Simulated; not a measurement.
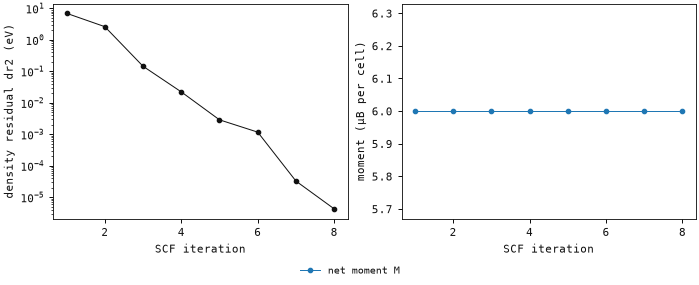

The plot shows the SCF iterations of a calculation: density residual dr2, magnetic moments. dr2 is the charge part; the magnetisation has a residual of its own.

RbTbS2 (4 atoms in the cell), run with an electronic-structure code.

```
crystal:
  lattice:
    - [2.052738207894, 1.185148956903, 7.6798947976]
    - [-2.052738207894, 1.185148956903, 7.6798947976]
    - [0.0, -2.370297913807, 7.6798947976]
  atoms:
    - { symbol: Rb, position: [0.5, 0.5, 0.5] }
    - { symbol: Tb, position: [0.0, 0.0, 0.0], spin: 6.0 }
    - { symbol: S, position: [0.2691258108, 0.2691258108, 0.2691258108] }
    - { symbol: S, position: [0.7308741892, 0.7308741892, 0.7308741892] }
  symmetry: { detect: false }
basis:
  ecutwfc: 420
  ecutrho_ratio: 4
kpoints:
  mp_grid: { grid: [6, 6, 6] }
hamiltonian:
  xc: pbe
  hubbard: { sites: [{ species: Tb, l: f, u_eff: 6.0 }] }
scf:
  occupations: { method: fermi_dirac, width: 0.005 }
output:
  forces: true
  stress: true
magnetization:
  spin_polarized: true
```

Run as:
```bash
dft run input.yaml --threads 2 --pin off --max-ram 2662MiB --backend cpu --events-out ev --progress --plain --runs-dir out
```

Did the calculation converge?

It did not finish: the time limit cut it off after 8 iterations. The residual is still falling at the last step (down to 4 × 10⁻⁶).

How do the moments develop?

The net moment stays at 6.0 μB per cell, though in an unconverged run this needn't be final.

Timing: the run behind this (4 atoms in its input) was stopped at its time limit after 70 s of wall time on 2 threads of Arm Neoverse V1, with a peak memory of 0.92 GiB. The host was shared, so the time is rough. The program was a development build.
